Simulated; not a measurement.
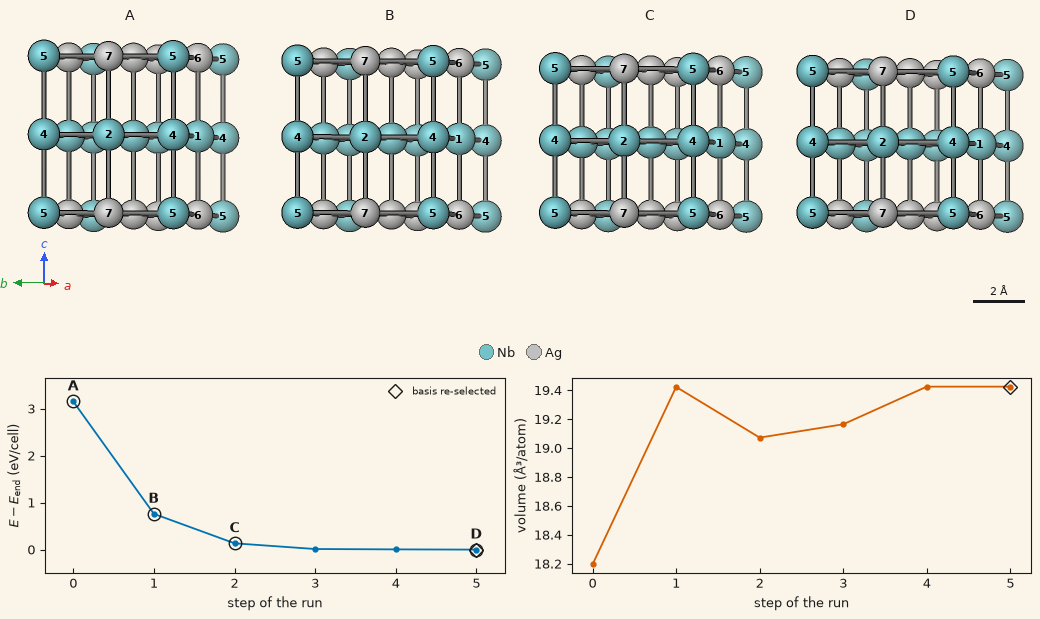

Frames of a relaxation of solid Nb5Ag3 (a generated structure, set up in P6/mmm) (coarse preliminary run), marked on the history of the run. A ball-and-stick model of the cell of the calculation, seen from a free direction.

Computed with DFT PBE, scalar-relativistic, plane waves, PAW.

The input:
```yaml
crystal:
  lattice:
    - [5.19048631, 0.0, 0.0]
    - [-2.59524315, 4.495093, 0.0]
    - [0.0, 0.0, 6.23891543]
  atoms:
    - { symbol: Nb, position: [0.5, 0.0, 0.5] }
    - { symbol: Nb, position: [0.0, 0.5, 0.5] }
    - { symbol: Nb, position: [0.5, 0.5, 0.5] }
    - { symbol: Nb, position: [0.0, 0.0, 0.5] }
    - { symbol: Nb, position: [0.0, 0.0, 0.0] }
    - { symbol: Ag, position: [0.5, 0.0, 0.0] }
    - { symbol: Ag, position: [0.0, 0.5, 0.0] }
    - { symbol: Ag, position: [0.5, 0.5, 0.0] }
basis:
  ecutwfc: 420
kpoints:
  mp_grid: { grid: [6, 6, 4] }
hamiltonian:
  xc: pbe
scf:
  occupations: { method: gaussian, width: 0.1 }
  lower_state_search: "off"
output:
  forces: true
  stress: true
  eigenvalues: true
relax:
  adjacent_minimum: "off"
  f_tol: 0.04
  max_steps: 70
  cell: { stress_tol: 0.4 }
```

Launched with:
```bash
dft run input.yaml --threads 1 --pin off --max-ram 2560MiB --backend cpu --events-out ev --progress --plain --runs-dir out
```

### Describe the path.

No atom moves by more than 0.005 Å relative to the cell. The drawn cell changes as follows: a = b 5.190 → 5.645 Å (+8.8 %), c 6.239 → 5.630 Å (−9.8 %); the volume changes by +6.8 %. Near-neighbour distances that change, for instance: Nb1–Ag6 3.119 → 2.815 Å, Nb4–Nb5 3.119 → 2.815 Å, Ag6–Ag7 2.595 → 2.823 Å, Nb1–Nb2 2.595 → 2.823 Å. The space group stays P6/mmm (No. 191). Over 4 accepted moves (5 points after the start) the energy falls by 3.154 eV per cell of the calculation. All forces vanish by symmetry, so only the cell relaxes. The pressure goes from 19.68 to −0.17 GPa. The SCF was repeated once at an unchanged geometry on a basis and grid sized afresh for the cell, which shifted the energy by 5.3 meV per cell of the calculation at most. Energy changes below include the shifts from bases selected anew. From step 0 to 1: volume +6.7 %, energy −2.392 eV per cell of the calculation. From step 1 to 2: volume −1.8 %, energy −0.627 eV per cell of the calculation. From step 2 to 5: volume +1.8 %, energy −0.135 eV per cell of the calculation.

| step | E − E(0), meV/atom | pressure, GPa | volume, Å³/atom | note |
| --- | --- | --- | --- | --- |
| 0 | 0.00 | 19.68 | 18.196 |  |
| 1 | -299.06 | 3.64 | 19.423 |  |
| 2 | -377.42 | 3.10 | 19.073 |  |
| 3 | -392.65 | 1.42 | 19.165 |  |
| 4 | -393.58 | -0.22 | 19.425 |  |
| 5 | -394.24 | -0.17 | 19.425 | same geometry, new basis |

The PBE cell relaxation behind this (8 atoms in its input) needed 57 s on one thread of Intel Xeon at 2.8 GHz (Skylake/Cascade Lake), with a peak memory of 0.59 GiB. The host was shared, so the time is rough. The program was a development build.
